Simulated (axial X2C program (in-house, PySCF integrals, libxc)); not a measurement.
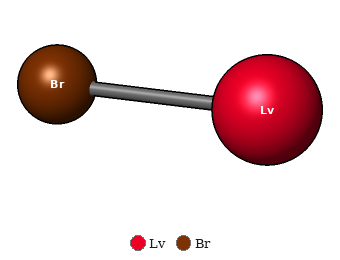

Fig. 1: The molecule at the reference distance of 3.089 Å.

# Relativistic diatomic calculation, with input and output: LvBr⁻

LvBr⁻, single determinant with Ω = 0. The distance is the PBE0 minimum at charge −1. Computed at this level: expectation values, HF and Kohn-Sham, two-component X2C with atomic mean-field Coulomb and Gaunt terms, Lv dyall-acv3z, Br dyall-acv3z (cores contracted) (axial X2C program (in-house, PySCF integrals, libxc)).

The program's output:
```
two-component X2C + atomic mean field  PBE0
basis functions 316  fitting functions 1599  grid points 5806
iter        total energy     max residual
   1     -54731.419073304     9.68e-06
   2     -54731.419073309     1.27e-05
   3     -54731.419073313     1.03e-06
   4     -54731.419073313     9.51e-07
converged
one-electron -74697.33556272  Coulomb 20215.11750794  exact exchange -213.12176200  xc functional -659.58363610  nuclear repulsion 695.51941610  atomic mean-field constant -72.01503654
```

Expectation values by level of theory:

```tsv
quantity	PBE0	HF	TPSSh	PBE50	r2SCAN
effective field for an electron dipole moment (GV/cm)	–	–	–	–	–
field gradient at the first nucleus (a.u.)	31.9	35.9	32.2	34.2	33.8
field gradient at the second nucleus (a.u.)	2.28	1.29	2.43	1.95	2.46
A∥/gI, first nucleus (MHz)	–	–	–	–	–
A∥/gI, second nucleus (MHz)	–	–	–	–	–
```

Each column comes from one determinant, in a basis with contracted cores. A dash marks a value that vanishes by symmetry, wasn't computed or didn't converge. The spread over the levels shows only part of the uncertainty.

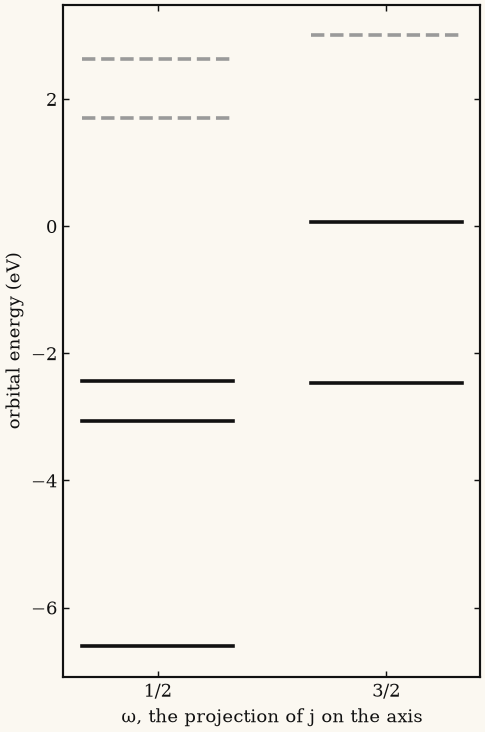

Fig. 2: Orbital energies (PBE0) near the frontier at 3.09 Å, filled (solid) and empty (dashed); the Kramers partners at −ω are degenerate and not drawn. The highest filled spinor (3/2; 90 % Lv p, 4 % Br p) lies at 0.06 eV, the lowest empty one (1/2; 70 % Lv p, 18 % Lv s) at 1.71 eV. A filled level above zero is held only by the finite basis .

Input:
```
{"zs": [116, 35], "q": -1, "bas": ["dyall-acv3z", "dyall-acv3z"], "r0": 2.89, "levels": ["PBE0", "HF", "TPSSh", "PBE50", "r2SCAN"], "nst": 2}
```

The line is the task of a batch: nuclear charges, charge, bases, the levels to run, a first guess of the distance and further settings. This report covers the levels named above. The log is that of the reference distance, started from orbitals converged before.

The run was one of a batch that the task file lists, launched with:
```bash
python <driver script> task.json out
```

Summary:

```tsv
quantity	value
outcome	converged; a filled level lies above zero
hardware	1 thread of Arm Neoverse N1, 16 GiB of memory available, shared host
wall time	13 s
peak memory	0.86 GiB
```

Notes:

The highest filled level (PBE0, up to 0.06 eV) lies above zero. That is common for anions, where the functional's self-interaction leaves the outer electrons unbound; only the finite basis holds them, so such levels depend on it.
